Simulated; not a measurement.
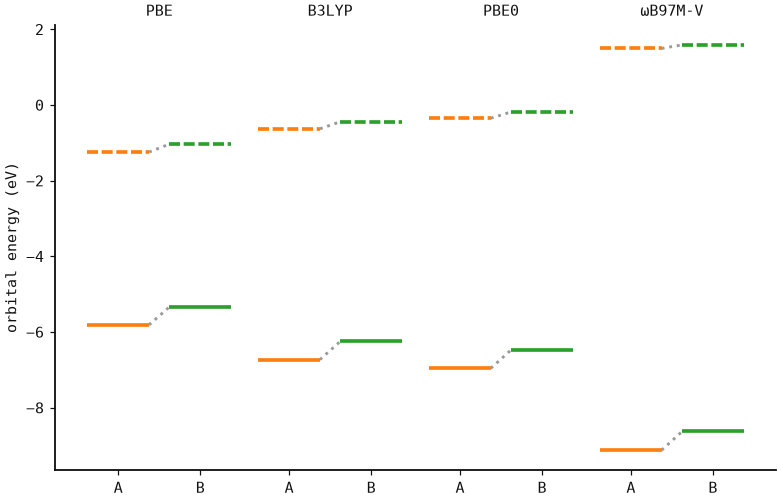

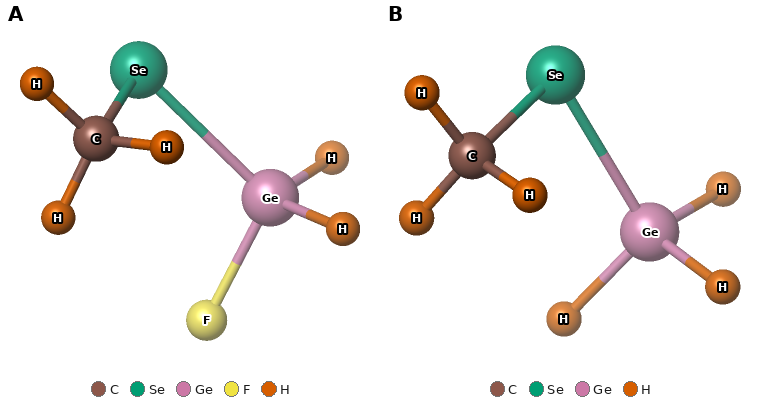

One change: A, CH₅FGeSe (SMILES C[Se][GeH2][F]), becomes B, CH₆GeSe (SMILES C[Se][GeH3]). F on Ge is replaced by H. HOMO (solid) and LUMO (dashed) computed in def2-TZVPP at PBE0-D4/def2-TZVP geometries, both minima by their frequencies, gas phase. Empty levels above zero depend strongly on the basis.

Question: What does the change do to HOMO and LUMO?

Answer: PBE: the HOMO rises by 0.48 eV, the LUMO rises by 0.21 eV, and the separation goes from 4.57 to 4.30 eV. B3LYP: the HOMO rises by 0.48 eV, the LUMO rises by 0.19 eV, and the separation goes from 6.10 to 5.80 eV. PBE0: the HOMO rises by 0.49 eV, the LUMO rises by 0.17 eV, and the separation goes from 6.61 to 6.29 eV. ωB97M-V: the HOMO rises by 0.50 eV, the LUMO rises by 0.09 eV, and the separation goes from 10.62 to 10.22 eV.

Question: Do the functionals agree on the effect?

Answer: They agree on the direction for both levels; the HOMO shift lies between 0.48 and 0.50 eV and the LUMO shift between 0.09 and 0.21 eV, while the separations themselves differ by up to 6.1 eV between functionals.

Note: one conformer of each flexible molecule.
